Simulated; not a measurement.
Run report: EuSi$_{2}$, geometry relaxation (part 1 of 2)

System: EuSi$_{2}$ (slab, 3 atoms in the cell).
Method: DFT PBE+U+D3(BJ), scalar-relativistic, plane waves, PAW, Ueff = 6 eV on Eu f, spin-polarised.

It belongs to a series of runs on one base structure; here: biaxial strain -0.040, atoms relaxed. Figures and captions count atoms from 1; the log counts them from 0 in places.

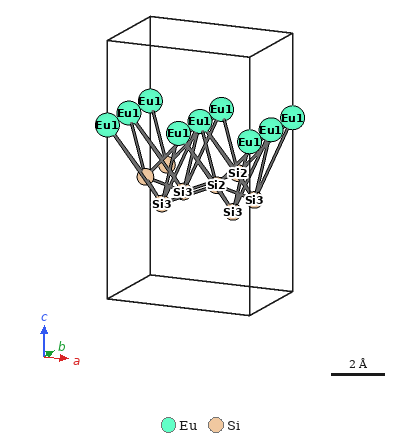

Fig. 1: The starting structure (ball-and-stick view of the 2 × 2 repeat of the cell, with the vacuum cut short, seen slightly off an axis; atoms are numbered from 1 in the order of the input).

**Input file**
```yaml
crystal:
  lattice:
    - [3.7075029409, 0.0, 0.0]
    - [-1.8537514705, 3.2107917315, 0.0]
    - [0.0, 0.0, 30.0]
  atoms:
    - { symbol: Eu, position: [0.0, 0.0, 0.5795955682], spin: 7.61 }
    - { symbol: Si, position: [0.3333333333, 0.6666666667, 0.5063357614] }
    - { symbol: Si, position: [0.6666666667, 0.3333333333, 0.4807353371] }
  periodic: [true, true, false]
basis:
  ecutwfc: 420
kpoints:
  mp_grid: { grid: [12, 12, 1] }
  band_path:
    path:
      - [0, 0, 0]
      - [0.5, 0, 0]
      - [0.3333333333333, 0.3333333333333, 0]
      - [0, 0, 0]
    npoints: 8
hamiltonian:
  xc: pbe
  dispersion: d3bj
  hubbard: { sites: [{ species: Eu, l: f, u_eff: 6.0 }] }
scf:
  occupations: { method: gaussian, width: 0.02 }
  lower_state_search: "off"
output:
  forces: true
  stress: true
  eigenvalues: true
  populations: true
  write_density: true
  write_potential: true
  elf: true
  volumetric_format: npy
magnetization:
  spin_polarized: true
relax:
  adjacent_minimum: "off"
  f_tol: 0.01
  max_steps: 40
```

Command:
```bash
dft run input.yaml --threads 4 --pin off --max-ram 10240MiB --backend cpu --events-out ev --progress --plain --runs-dir out
```

**Output**
```
Warning: output.stress: scf.convergence.dr2_threshold = 1e-7 eV (the SCF's general default) is looser than the 3e-10 eV advised for a printed stress (1e-10 eV for each atom of the cell: 3). What an SCF threshold leaves in a stress goes as its square root, and in the free energy as the threshold itself, and one threshold admits the most on a small cell: of the crystals measured, under no hybrid functional and no lock of the moments, on runs that ended without the residual-converged pass, on stresses that held no estimate of that error, the worst erred by over 100 MPa in a component at 1e-7 eV an atom and by under 5 at 1e-10. Every solve of this run answers to scf.convergence.dr2_threshold, and the tensor of one is reported: a single SCF on the reported geometry and on this run's grids (its basis.xc_grid and basis.ecutrho_ratio typed), with scf.convergence.dr2_threshold at 3e-10 eV or tighter, prints it and tightens no other solve. Else set scf.convergence.dr2_threshold to 3e-10 eV or tighter. The threshold is an SCF's pass mark: one that does not reach it within its budget of iterations ends unconverged, or closes short of it on a stop that the run arms, and scf.convergence.dr2_threshold's page says what that costs each kind of run
Eu: projections on atomic orbitals take those of the free atom [Kr 4d10] 4f7 5s2 5p6 5d0 6s2, of charge +0.00 (hamiltonian.pseudopotentials.projection_atoms); the dataset's partial waves leave at most 1.0e-3 of an orbital's norm unspanned inside its sphere
Si: projections on atomic orbitals take those of the free atom [Ne] 3s2 3p2, of charge +0.00 (hamiltonian.pseudopotentials.projection_atoms); the dataset's partial waves leave at most 6.1e-8 of an orbital's norm unspanned inside its sphere
Engine: dft, x86_64-unknown-linux-gnu
Pseudopotentials: kind: paw
Pseudopotential: Eu, paw, valence charge 17, recommended cutoff 420 eV (normal), Eu.paw
Pseudopotential: Si, paw, valence charge 4, recommended cutoff 420 eV (normal), Si.paw
Functional definition: PBE
  parameter kappa = 0.804
  parameter beta = 0.06672455060314922
  exchange = pbe_x(kappa = kappa, mu = beta*pi^2/3)
  correlation = pbe_c(beta = beta)
Crystal: 3 atoms, lattice volume = 357.121 Å³
Basis set: ecut = 420 eV, 7049 PW (Γ), exchange–correlation on 50×50×432 points (8 copies of the dense FFT grid, shifted against one another)
Bands: 21, of which v1, the nominal top of the filled ones, is band 13 counted from 1 (12 counted from 0)
Symmetry: 6 space group operations
Space group: P3m1 (ITA 156), of the structure as read, at distance tolerance 7.1e-5 Å
Magnetic group: BNS 156.49 (UNI 1279), of the structure as read, at distance tolerance 7.1e-5 Å
k-points: 19 of 144 (time reversal used)
Non-local potential: Eu, projectors of the file, l = 0: 3, l = 1: 2, l = 2: 2, l = 3: 3
Non-local potential: Si, projectors of the file, l = 0: 2, l = 1: 2, l = 2: 2
PAW form: soft (Blöchl's): semilocal exchange-correlation on the pseudo side does not see the compensation charge
PAW one-centre angular grid: Eu, 590 points (default); XC on 64 Gauss nodes
PAW one-centre angular grid: Si, 110 points (default); XC on 64 Gauss nodes
Initial density: superposition of atomic densities (neutral atoms: chi_scale 0, normalization atom)
Starting moments: Σ|m| = 7.61 μB on 1 of 3 sites
Initial wavefunctions: pseudopotential atomic-orbital guess
Functional: x = pbe(κ = 0.804, μ = 0.2195149727645171), c = pbe(β = 0.06672455060314922)
SCF iter   1: F=—  HF=-10037.238904 eV  |F-HF|=—  |Δ(HF+E_count)|=         —  Δρ=1.02e-1 (↑1.02e-1 ↓7.71e-2)  dr2=6.99e0  dr2_m=2.61e1  M=7.368 μB ∫|m|=7.695 μB  β_m=1.00  ethr=3.10e-3  ⟨swp⟩=14.4  Hψ=7195  notcnv=0
preconditioner: auto → none  [insulator: Δε(μ)=0.022 eV  Ē_g=8.078 eV  σ=0.020 eV  W_gap=0.55  n_scr=16 (ndim 8)  ℏωp=8.1 eV  f_vac=0.720  D(μ)=3.29/eV (n_scr^D=12)  ε∞_Penn≈2.0]
SCF iter   2: F=—  HF=-10030.853938 eV  |F-HF|=—  |Δ(HF+E_count)|=    6.38e0  Δρ=1.42e-2 (↑1.42e-2 ↓9.66e-3)  dr2=6.22e0  dr2_m=3.12e-1  M=7.236 μB ∫|m|=7.489 μB  β_m=1.00  ethr=3.10e-3  ⟨swp⟩=7.5  Hψ=2938  notcnv=0  defer=97
SCF iter   3: F=—  HF=-10034.682186 eV  |F-HF|=—  |Δ(HF+E_count)|=    3.83e0  Δρ=9.66e-3 (↑9.66e-3 ↓7.34e-3)  dr2=1.93e1  dr2_m=2.28e-2  M=7.000 μB ∫|m|=7.245 μB  β_m=0.30  ethr=3.10e-3  ⟨swp⟩=7.8  Hψ=2942  notcnv=0  defer=89
SCF iter   4: F=—  HF=-10035.823315 eV  |F-HF|=—  |Δ(HF+E_count)|=    1.14e0  Δρ=6.03e-3 (↑6.03e-3 ↓3.74e-3)  dr2=3.55e-1  dr2_m=1.85e-2  M=7.000 μB ∫|m|=7.311 μB  β_m=1.00  ethr=3.10e-3  ⟨swp⟩=6.4  Hψ=2415  notcnv=0  defer=83
SCF iter   5: F=—  HF=-10036.960336 eV  |F-HF|=—  |Δ(HF+E_count)|=    1.14e0  Δρ=2.76e-3 (↑2.76e-3 ↓1.30e-3)  dr2=2.28e-1  dr2_m=7.62e-3  M=7.000 μB ∫|m|=7.269 μB  β_m=0.30  ethr=1.42e-3  ⟨swp⟩=6.3  Hψ=2522  notcnv=0  defer=81
SCF iter   6: F=—  HF=-10037.499046 eV  |F-HF|=—  |Δ(HF+E_count)|=   5.39e-1  Δρ=1.50e-3 (↑1.50e-3 ↓1.36e-3)  dr2=8.86e-3  dr2_m=2.96e-3  M=7.000 μB ∫|m|=7.278 μB  β_m=1.00  ethr=9.13e-4  ⟨swp⟩=5.0  Hψ=1974  notcnv=0  defer=76
SCF iter   7: F=—  HF=-10037.798934 eV  |F-HF|=—  |Δ(HF+E_count)|=   3.00e-1  Δρ=6.19e-4 (↑6.19e-4 ↓4.76e-4)  dr2=2.53e-3  dr2_m=7.04e-4  M=7.000 μB ∫|m|=7.275 μB  β_m=1.00  ethr=3.54e-5  ⟨swp⟩=5.8  Hψ=2547  notcnv=0  defer=78
SCF iter   8: F=—  HF=-10037.936924 eV  |F-HF|=—  |Δ(HF+E_count)|=   1.38e-1  Δρ=2.27e-4 (↑1.81e-4 ↓2.27e-4)  dr2=3.21e-4  dr2_m=3.91e-5  M=7.000 μB ∫|m|=7.277 μB  β_m=0.30  ethr=1.01e-5  ⟨swp⟩=4.7  Hψ=1902  notcnv=0  defer=74
Mixer restart at iter 8: flushing history
spin-set hold released at iteration 8 (site moments contracting): the magnetisation degrees of freedom join the quasi-Newton model from the next iteration; the mixer history was flushed
SCF iter   9: F=—  HF=-10037.997973 eV  |F-HF|=—  |Δ(HF+E_count)|=   6.10e-2  Δρ=2.97e-4 (↑1.62e-4 ↓2.97e-4)  dr2=5.47e-4  dr2_m=1.44e-4  M=7.000 μB ∫|m|=7.276 μB  β_m=0.63  ethr=1.29e-6  ⟨swp⟩=3.5  Hψ=1940  notcnv=0  defer=69
SCF iter  10: F=—  HF=-10038.090463 eV  |F-HF|=—  |Δ(HF+E_count)|=   9.25e-2  Δρ=1.16e-3 (↑1.16e-3 ↓1.09e-3)  dr2=5.55e-1  dr2_m=2.11e-4  M=7.000 μB ∫|m|=7.273 μB  β_m=0.35  ethr=1.29e-6  ⟨swp⟩=8.1  Hψ=3247  notcnv=0  defer=76  recentre
SCF iter  11: F=—  HF=-10038.058221 eV  |F-HF|=—  |Δ(HF+E_count)|=   3.22e-2  Δρ=2.89e-4 (↑2.89e-4 ↓2.82e-4)  dr2=3.90e-4  dr2_m=2.61e-4  M=7.000 μB ∫|m|=7.273 μB  β_m=0.47  ethr=1.29e-6  ⟨swp⟩=6.8  Hψ=3279  notcnv=0  defer=84
SCF iter  12: F=—  HF=-10038.058482 eV  |F-HF|=—  |Δ(HF+E_count)|=   2.61e-4  Δρ=2.10e-4 (↑2.10e-4 ↓1.54e-4)  dr2=3.13e-4  dr2_m=1.01e-4  M=7.000 μB ∫|m|=7.272 μB  β_m=0.46  ethr=1.29e-6  ⟨swp⟩=2.9  Hψ=1567  notcnv=0  defer=76
SCF iter  13: F=—  HF=-10038.058486 eV  |F-HF|=—  |Δ(HF+E_count)|=   4.83e-6  Δρ=9.37e-5 (↑8.21e-5 ↓9.37e-5)  dr2=1.45e-4  dr2_m=2.21e-5  M=7.000 μB ∫|m|=7.273 μB  β_m=0.43  ethr=1.25e-6  ⟨swp⟩=3.6  Hψ=1587  notcnv=0  defer=70
SCF iter  14: F=—  HF=-10038.058486 eV  |F-HF|=—  |Δ(HF+E_count)|=   8.75e-7  Δρ=4.21e-5 (↑3.30e-5 ↓4.21e-5)  dr2=3.09e-5  dr2_m=3.68e-6  M=7.000 μB ∫|m|=7.273 μB  β_m=0.44  ethr=5.80e-7  ⟨swp⟩=2.1  Hψ=937  notcnv=0  defer=69
iter 15 did not close the SCF: its close was put off until two iterations running show no level that it waits for move by more than its bar (scf_convergence_deferred on its scf_iter line)
SCF iter  15: F=-10038.058486 eV  HF=-10038.058486 eV  |F-HF|=2.41e-7  |Δ(HF+E_count)|=   7.89e-7  Δρ=1.29e-5 (↑1.29e-5 ↓1.26e-5)  dr2=6.65e-7  dr2_m=5.03e-7  M=7.000 μB ∫|m|=7.273 μB  β_m=0.52  ethr=1.00e-8  ⟨swp⟩=37.1  Hψ=14323  notcnv=0
iter 16 did not close the SCF: its close was put off until two iterations running show no level that it waits for move by more than its bar (scf_convergence_deferred on its scf_iter line)
SCF iter  16: F=-10038.058487 eV  HF=-10038.058487 eV  |F-HF|=5.08e-9  |Δ(HF+E_count)|=   2.72e-7  Δρ=2.32e-6 (↑9.67e-7 ↓2.32e-6)  dr2=3.09e-8  dr2_m=5.86e-9  M=7.000 μB ∫|m|=7.273 μB  β_m=0.49  ethr=2.66e-9  ⟨swp⟩=13.9  Hψ=7266  notcnv=0
SCF iter  17: F=-10038.058487 eV  HF=-10038.058487 eV  |F-HF|=1.44e-9  |Δ(HF+E_count)|=   2.18e-8  Δρ=6.93e-7 (↑6.66e-7 ↓6.93e-7)  dr2=7.68e-9  dr2_m=1.17e-9  M=7.000 μB ∫|m|=7.273 μB  ethr=1.24e-10  ⟨swp⟩=11.2  Hψ=6175  notcnv=0
SCF 1 converged in 17 iterations: F = -10038.058487 eV  dr2 = 7.68e-9
  greatest PAW one-centre occupation: 1.001 electrons in one spin orbital (limit 2), on the Eu atom at site 0 (counted from 0), in its partial waves of l = 0
relax step   1: F+E_penalty+E_count = -10038.05848663 eV  Δ(F+E_penalty+E_count) = +0.000e0 eV  max|allowed force component| = 2.055e-1 eV/Å  Δτ_max = 0.0000 Å  (17 SCF iters, dr2 threshold 2.50e-6 eV, accepted)
Initial density: handed on by an earlier stage of this run
Starting moments: Σ|m| = 7.61 μB on 1 of 3 sites; this step starts from the density that it was given
Initial wavefunctions: those handed on with the density
iter 1 solved again at ethr=4.09e-6 eV; its pass at ethr=3.10e-3 eV (dr2=1.02e-3 eV) is discarded
SCF iter   1: F=—  HF=-10038.055609 eV  |F-HF|=—  |Δ(HF+E_count)|=         —  Δρ=2.16e-3 (↑2.16e-3 ↓1.68e-3)  dr2=1.04e-3  dr2_m=1.20e-2  M=7.000 μB ∫|m|=7.275 μB  β_m=0.30  ethr=4.09e-6  ⟨swp⟩=3.8  Hψ=3729  notcnv=0  defer=62
preconditioner: auto → none  [insulator: Δε(μ)=0.275 eV  Ē_g=7.172 eV  σ=0.020 eV  W_gap=1.00  n_scr=16 (ndim 8)  ℏωp=8.1 eV  f_vac=0.731  D(μ)=0.00/eV (n_scr^D=0)  ε∞_Penn≈2.3]
SCF iter   2: F=—  HF=-10038.058724 eV  |F-HF|=—  |Δ(HF+E_count)|=   3.11e-3  Δρ=1.51e-3 (↑1.51e-3 ↓1.24e-3)  dr2=2.60e-3  dr2_m=6.13e-3  M=7.000 μB ∫|m|=7.276 μB  β_m=0.55  ethr=4.09e-6  ⟨swp⟩=2.7  Hψ=1545  notcnv=0  defer=62
SCF iter   3: F=—  HF=-10038.070657 eV  |F-HF|=—  |Δ(HF+E_count)|=   1.19e-2  Δρ=8.98e-4 (↑8.84e-4 ↓8.98e-4)  dr2=1.66e-1  dr2_m=1.37e-3  M=7.000 μB ∫|m|=7.276 μB  β_m=0.23  ethr=4.09e-6  ⟨swp⟩=5.6  Hψ=2378  notcnv=0  defer=62  recentre
SCF iter   4: F=—  HF=-10038.061456 eV  |F-HF|=—  |Δ(HF+E_count)|=   9.20e-3  Δρ=6.93e-4 (↑6.93e-4 ↓5.90e-4)  dr2=1.36e-3  dr2_m=1.33e-3  M=7.000 μB ∫|m|=7.276 μB  β_m=0.26  ethr=4.09e-6  ⟨swp⟩=4.7  Hψ=2153  notcnv=0  defer=62
SCF iter   5: F=—  HF=-10038.062079 eV  |F-HF|=—  |Δ(HF+E_count)|=   6.24e-4  Δρ=9.16e-5 (↑5.91e-5 ↓9.16e-5)  dr2=3.98e-5  dr2_m=9.29e-6  M=7.000 μB ∫|m|=7.277 μB  β_m=0.38  ethr=4.09e-6  ⟨swp⟩=2.2  Hψ=1527  notcnv=0  defer=62
iter 6 did not close the SCF: its close was put off until two iterations running show no level that it waits for move by more than its bar (scf_convergence_deferred on its scf_iter line)
SCF iter   6: F=-10038.062067 eV  HF=-10038.062068 eV  |F-HF|=1.11e-6  |Δ(HF+E_count)|=   1.13e-5  Δρ=1.61e-5 (↑1.54e-5 ↓1.61e-5)  dr2=1.63e-6  dr2_m=5.77e-7  M=7.000 μB ∫|m|=7.277 μB  β_m=0.54  ethr=1.06e-8  ⟨swp⟩=26.9  Hψ=11063  notcnv=0
SCF iter   7: F=-10038.062068 eV  HF=-10038.062068 eV  |F-HF|=7.51e-8  |Δ(HF+E_count)|=   3.84e-8  Δρ=7.55e-6 (↑7.55e-6 ↓6.63e-6)  dr2=1.12e-7  dr2_m=1.30e-7  M=7.000 μB ∫|m|=7.278 μB  ethr=6.52e-9  ⟨swp⟩=14.8  Hψ=7511  notcnv=0
SCF 2 converged in 7 iterations: F = -10038.062068 eV  dr2 = 1.12e-7
relax step   2: F+E_penalty+E_count = -10038.06206816 eV  Δ(F+E_penalty+E_count) = -3.582e-3 eV  max|allowed force component| = 1.148e-1 eV/Å  Δτ_max = 0.0149 Å  (7 SCF iters, dr2 threshold 2.64e-6 eV, accepted)
SCF iter   1: F=—  HF=-10038.060441 eV  |F-HF|=—  |Δ(HF+E_count)|=         —  Δρ=1.54e-3 (↑1.54e-3 ↓1.21e-3)  dr2=1.29e-3  dr2_m=6.12e-3  M=7.000 μB ∫|m|=7.281 μB  β_m=0.30  ethr=5.98e-5  ⟨swp⟩=4.2  Hψ=2531  notcnv=0  defer=62
preconditioner: auto → none  [insulator: Δε(μ)=0.282 eV  Ē_g=7.145 eV  σ=0.020 eV  W_gap=1.00  n_scr=16 (ndim 8)  ℏωp=8.1 eV  f_vac=0.731  D(μ)=0.00/eV (n_scr^D=0)  ε∞_Penn≈2.3]
SCF iter   2: F=—  HF=-10038.062551 eV  |F-HF|=—  |Δ(HF+E_count)|=   2.11e-3  Δρ=1.11e-3 (↑1.11e-3 ↓8.97e-4)  dr2=1.23e-2  dr2_m=3.18e-3  M=7.000 μB ∫|m|=7.281 μB  β_m=0.30  ethr=5.17e-6  ⟨swp⟩=3.3  Hψ=1926  notcnv=0  defer=61
SCF iter   3: F=—  HF=-10038.069390 eV  |F-HF|=—  |Δ(HF+E_count)|=   6.84e-3  Δρ=9.10e-4 (↑9.10e-4 ↓8.90e-4)  dr2=1.23e-1  dr2_m=1.78e-3  M=7.000 μB ∫|m|=7.282 μB  β_m=0.02  ethr=5.17e-6  ⟨swp⟩=4.8  Hψ=1955  notcnv=0  defer=61  recentre
SCF iter   4: F=—  HF=-10038.062103 eV  |F-HF|=—  |Δ(HF+E_count)|=   7.29e-3  Δρ=1.01e-3 (↑1.01e-3 ↓8.40e-4)  dr2=1.57e-4  dr2_m=2.79e-3  M=7.000 μB ∫|m|=7.281 μB  β_m=0.11  ethr=5.17e-6  ⟨swp⟩=5.1  Hψ=2281  notcnv=0  defer=61
SCF iter   5: F=—  HF=-10038.062554 eV  |F-HF|=—  |Δ(HF+E_count)|=   4.51e-4  Δρ=8.36e-4 (↑8.36e-4 ↓7.32e-4)  dr2=6.82e-5  dr2_m=1.99e-3  M=7.000 μB ∫|m|=7.282 μB  β_m=0.28  ethr=6.27e-7  ⟨swp⟩=2.7  Hψ=1316  notcnv=0  defer=61
SCF iter   6: F=—  HF=-10038.063594 eV  |F-HF|=—  |Δ(HF+E_count)|=   1.04e-3  Δρ=2.90e-4 (↑2.90e-4 ↓2.35e-4)  dr2=2.63e-5  dr2_m=2.23e-4  M=7.000 μB ∫|m|=7.283 μB  β_m=0.35  ethr=2.73e-7  ⟨swp⟩=2.8  Hψ=1440  notcnv=0  defer=61
SCF iter   7: F=—  HF=-10038.063721 eV  |F-HF|=—  |Δ(HF+E_count)|=   1.27e-4  Δρ=2.18e-5 (↑2.18e-5 ↓1.73e-5)  dr2=1.36e-5  dr2_m=6.26e-7  M=7.000 μB ∫|m|=7.284 μB  β_m=0.31  ethr=1.05e-7  ⟨swp⟩=2.7  Hψ=1407  notcnv=0  defer=61
SCF iter   8: F=—  HF=-10038.063719 eV  |F-HF|=—  |Δ(HF+E_count)|=   1.99e-6  Δρ=1.34e-5 (↑1.34e-5 ↓1.05e-5)  dr2=7.13e-7  dr2_m=3.27e-7  M=7.000 μB ∫|m|=7.284 μB  β_m=0.48  ethr=3.30e-9  ⟨swp⟩=26.8  Hψ=10443  notcnv=0
SCF iter   9: F=-10038.063720 eV  HF=-10038.063720 eV  |F-HF|=1.19e-7  |Δ(HF+E_count)|=   4.15e-7  Δρ=5.81e-6 (↑5.81e-6 ↓4.39e-6)  dr2=1.31e-7  dr2_m=7.18e-8  M=7.000 μB ∫|m|=7.284 μB  ethr=2.85e-9  ⟨swp⟩=19.6  Hψ=8020  notcnv=0
The SCF converged. Along the directions that its mixing steps explored, a Ritz value of the dielectric operator 1 − χ₀K read negative at each of the last 4 readings (its real part and the size of its imaginary part sum to between -11 and -7.8).
SCF 3 converged in 9 iterations: F = -10038.063720 eV  dr2 = 1.31e-7
relax step   3: F+E_penalty+E_count = -10038.06371994 eV  Δ(F+E_penalty+E_count) = -1.652e-3 eV  max|allowed force component| = 5.433e-3 eV/Å  Δτ_max = 0.0175 Å  (9 SCF iters, dr2 threshold 8.24e-7 eV, accepted)
iter 1 solved again at ethr=5.23e-10 eV; its pass at ethr=3.10e-3 eV (dr2=1.31e-7 eV) is discarded
SCF iter   1: F=—  HF=-10038.063720 eV  |F-HF|=—  |Δ(HF+E_count)|=         —  Δρ=5.80e-6 (↑5.80e-6 ↓4.39e-6)  dr2=1.31e-7  dr2_m=7.17e-8  M=7.000 μB ∫|m|=7.284 μB  β_m=0.30  ethr=5.23e-10  ⟨swp⟩=1.0  Hψ=2508  notcnv=0
preconditioner: auto → none  [insulator: Δε(μ)=0.276 eV  Ē_g=7.141 eV  σ=0.020 eV  W_gap=1.00  n_scr=16 (ndim 8)  ℏωp=8.1 eV  f_vac=0.731  D(μ)=0.00/eV (n_scr^D=0)  ε∞_Penn≈2.3]
SCF iter   2: F=—  HF=-10038.063720 eV  |F-HF|=—  |Δ(HF+E_count)|=   1.30e-7  Δρ=4.78e-6 (↑4.78e-6 ↓3.03e-6)  dr2=3.43e-7  dr2_m=4.76e-8  M=7.000 μB ∫|m|=7.284 μB  β_m=0.30  ethr=5.23e-10  ⟨swp⟩=2.1  Hψ=1157  notcnv=0
SCF iter   3: F=—  HF=-10038.063720 eV  |F-HF|=—  |Δ(HF+E_count)|=   1.90e-7  Δρ=5.31e-6 (↑2.72e-6 ↓5.31e-6)  dr2=2.39e-6  dr2_m=4.10e-8  M=7.000 μB ∫|m|=7.284 μB  β_m=0.20  ethr=5.23e-10  ⟨swp⟩=3.0  Hψ=1235  notcnv=0  recentre
SCF iter   4: F=-10038.063720 eV  HF=-10038.063720 eV  |F-HF|=1.14e-7  |Δ(HF+E_count)|=   6.07e-8  Δρ=3.47e-6 (↑3.47e-6 ↓2.85e-6)  dr2=2.60e-8  dr2_m=3.17e-8  M=7.000 μB ∫|m|=7.284 μB  ethr=4.00e-10  ⟨swp⟩=15.3  Hψ=7823  notcnv=0
SCF 4 converged in 4 iterations: F = -10038.063720 eV  dr2 = 2.60e-8
relax step   4: F+E_penalty+E_count = -10038.06372019 eV  Δ(F+E_penalty+E_count) = -2.541e-7 eV  max|allowed force component| = 5.685e-3 eV/Å  Δτ_max = 0.0000 Å  (4 SCF iters, accepted)
```

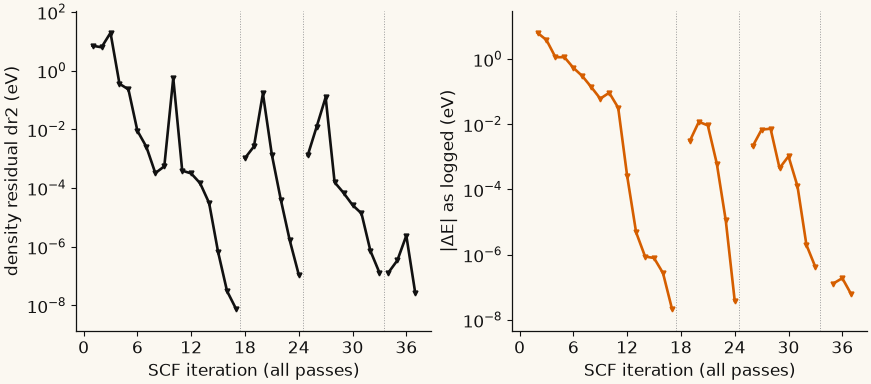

Fig. 2: Convergence of the self-consistent field: density residual dr2 and size of the energy change against the SCF iteration. The dotted lines part the SCF passes of the relaxation: geometry steps, rejected trials and re-solves on a re-selected basis. The passes take 17, 7, 9 and 4 iterations.

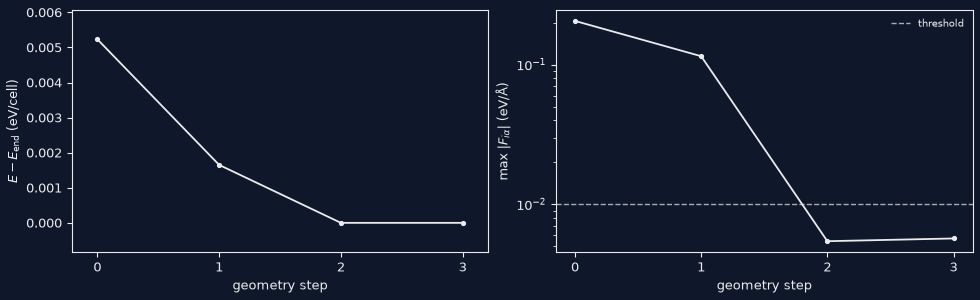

Fig. 3: Progress of the relaxation, step by step (the first geometry is step 0 here and step 1 in the log).

Cost: the PBE+U+D3(BJ) relaxation behind this (3 atoms in its input) took 57 s (wall time) on 4 threads of Intel Xeon Platinum 8259CL (Skylake/Cascade Lake), with a peak memory of 0.92 GiB. The host was shared, and the program was a development build.
